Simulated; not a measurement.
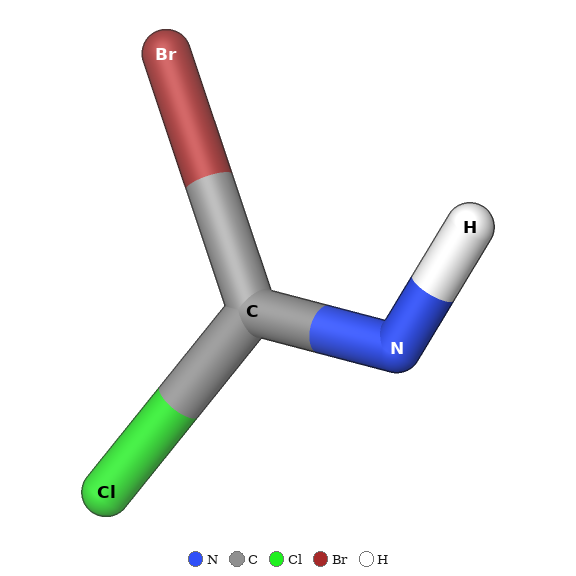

The picture shows the input geometry.

Input:

```yaml
crystal:
  periodic: [false, false, false]
  atoms:
    - {symbol: N, position_ang: [0.814873, 0.257870, 0.668599]}
    - {symbol: C, position_ang: [-0.150799, 0.177581, -0.104422]}
    - {symbol: Cl, position_ang: [-1.037456, 1.564709, -0.582924]}
    - {symbol: Br, position_ang: [-0.823293, -1.433591, -0.888963]}
    - {symbol: H, position_ang: [1.246574, -0.640268, 0.866311]}
basis:
  gaussian: {orbitals: "6-31G*"}
hamiltonian: {xc: {name: PBE}}
md: {timestep: 0.5 fs, n_steps: 50, ensemble: nve, temperature: 500, initial_velocities: maxwell_boltzmann, seed: 926}
```

Command:

```sh
dft run in.yaml --threads 2 --pin off --events-out ev --progress --plain --max-ram 4352MiB
```

What the program printed (its end):

```
mean field -85084.37043938 eV, -3126.7929413896 hartree, gradient 1.0e-5 eV, S^2 0.000000; 1 other end points of the search recorded, 0 dependent functions left out
the calculation of the forces begins
reference -85084.37046462 eV, -3126.7929423172 hartree; 33, 33 occupied and 53, 53 virtual orbitals, 964 factors
md step    50: t =    25.00 fs  T =   268.0 K  F+E_penalty+E_count = -85084.37043938 eV  E_kin = 0.103931 eV  conserved = -85084.26650790 eV  (51 SCF iters)
Total energy: -85084.37046462 eV, -3126.7929423172 hartree
Atom 0 at     0.895550     0.330853     0.706823 Å, force    -1.261473    -0.166646    -0.369812 eV/Å
Atom 1 at    -0.155017     0.225754     0.003206 Å, force     0.784612    -0.037492    -0.603773 eV/Å
Atom 2 at    -1.040366     1.648895    -0.582166 Å, force     0.371252    -0.779976     0.473291 eV/Å
Atom 3 at    -0.836829    -1.491953    -0.913265 Å, force     0.265192     0.882839     0.660625 eV/Å
Atom 4 at     1.351133    -0.562812     0.952485 Å, force    -0.159583     0.101275    -0.160331 eV/Å
Dipole moment:     0.120503    -0.159725     0.083582 e Å
```

The run converged.

Time and hardware: the run behind this (5 atoms in its input) took 62 s of wall time on 2 threads of Arm Neoverse V1. The host was shared, so the time is rough. The program was a development build.
